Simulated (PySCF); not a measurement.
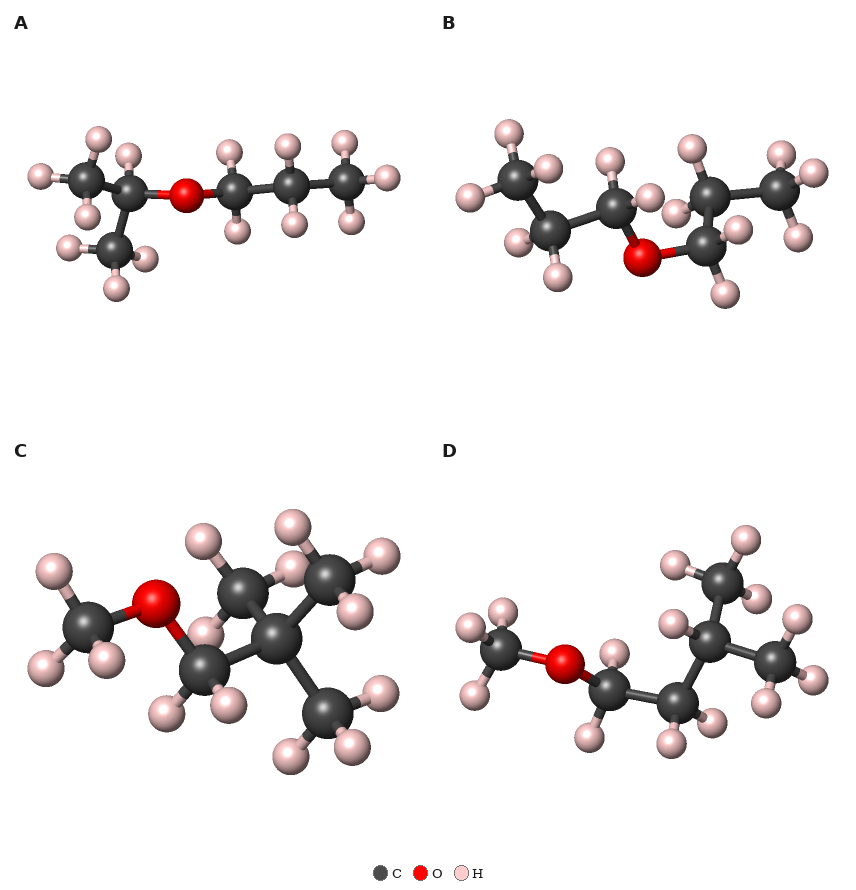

The picture comes from a calculation with PySCF.

Q: Match each picture to its SMILES.
(1) COCCC(C)C
(2) COCC(C)(C)C
(3) CCCOCCC
(4) CCCOC(C)C

A: A is (4), B is (3), C is (2), D is (1).

Timing: 4 timed runs behind this (inputs of 21 atoms) needed 44 to 99 s of wall time each, on one thread (processor not recorded).
